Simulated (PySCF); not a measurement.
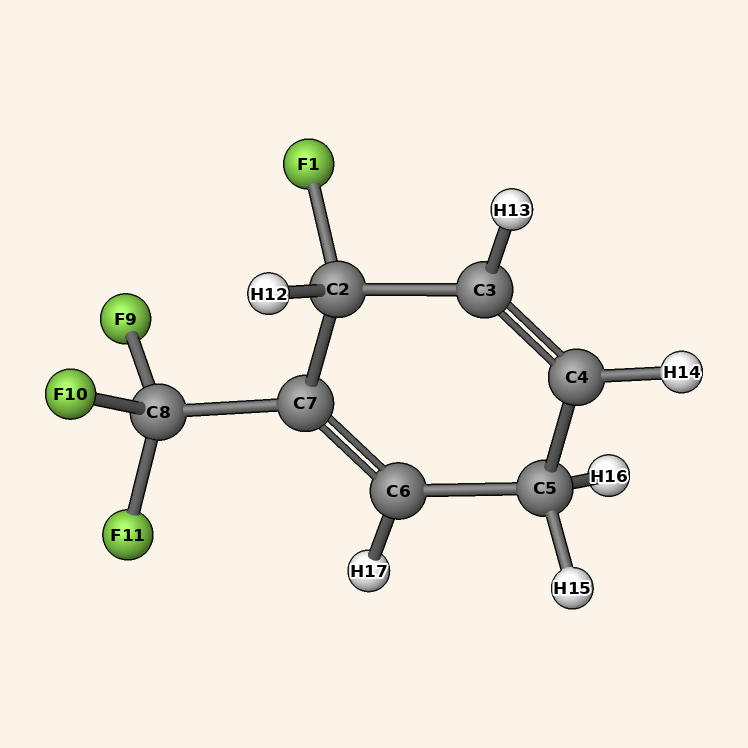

The questions are on isotropic NMR shieldings of the F atoms. Computed geometry: GFN2-xTB optimisation. No frequency run is at hand to confirm it as a minimum. Level of theory: GIAO PBE0/pcSseg-1 NMR shielding, non-relativistic, gas phase (PySCF 2.14.0).

Which F atom is the most shielded (lowest chemical shift)?

F1 (355.1 ppm).

Which F atom is the least shielded (highest chemical shift)?

F9 (236.7 ppm).

How wide is the range of F shifts?

118.4 ppm.

List the isotropic NMR shieldings of the F atoms.

```csv
atom,σ (ppm)
F1,355.1
F9,236.7
F10,262.5
F11,262.4
```

Cost: the PBE0/pcSseg-1 NMR shielding run behind this (17 atoms in its input) took 38 s of wall time on one thread (processor not recorded).
